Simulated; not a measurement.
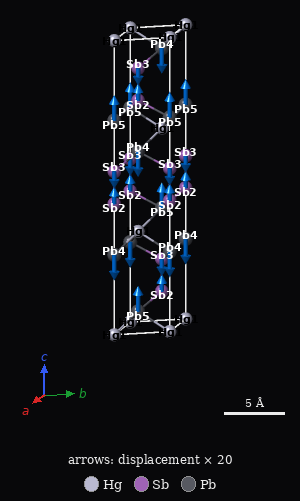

This is a relaxation of crystalline HgSb$_{2}$Pb$_{2}$ (built on the CaGa2As2-166 type type). The starting structure is drawn; blue arrows show the displacements (the part carried along by the change of the cell is left out), 20 times their true length.

Style: ball-and-stick. Shown: the conventional cell (3 times the calculation's cell), slightly off an axis. Lengths and directions refer to the drawn axes.

The calculation used DFT, r2SCAN+rVV10, plane waves, PAW. Set-up: plane-wave cutoff 500 eV; k-point mesh 6 × 6 × 6; occupations fermi dirac; smearing width 0.03 eV; no spin polarisation; cell and atoms relaxed; force threshold 0.01 eV/Å; at most 120 steps.

Question: Which element moves most?

Answer: Lead: up to 0.11 Å, against 0.07 Å for antimony.

Question: Describe the change and its energy.

Answer: After 4 accepted moves (6 points after the start) the energy has fallen by 5.8 meV per atom. Largest force component: 0.11 eV/Å at the start, 0.00084 eV/Å at the end. The pressure goes from 0.47 to 0.01 GPa. The line search rejected the trial step at point 4 of the run. The SCF was repeated once at an unchanged geometry on a basis and grid sized afresh for the cell, which shifted the energy by 0.1 meV per atom at most. The largest moves relative to the cell, 0.11 Å, are those of Pb4 and Pb5. Pb5 goes along +c. By element the largest moves are Pb 0.11 Å, Sb 0.07 Å. Hg stays in place. The drawn cell changes as follows: a = b 4.809 → 4.743 Å (−1.4 %), c 25.475 → 26.799 Å (+5.2 %); the volume changes by +2.3 %. Some distances before and after: Hg1–Pb4 3.192 → 3.259 Å, Sb2–Pb5 3.056 → 3.033 Å, Sb2–Sb3 2.791 → 2.786 Å. Bond angles that change, for instance: Pb4–Hg1–Pb5 82.3° → 86.6°, Pb4–Hg1–Pb4 97.7° → 93.4°, Hg1–Pb4–Hg1 97.7° → 93.4°. The space group stays R-3m (No. 166).

Time and hardware: the r2SCAN+rVV10 relaxation behind this (5 atoms in its input) took 1.7 min on 2 threads of Intel Xeon 6975P-C (Granite Rapids), with a peak memory of 1.3 GiB. Command: `dft run input.yaml --threads 2 --pin off --max-ram 2211MiB --backend cpu --events-out ev --progress --plain --runs-dir out`. The host was shared, and the program was a development build.
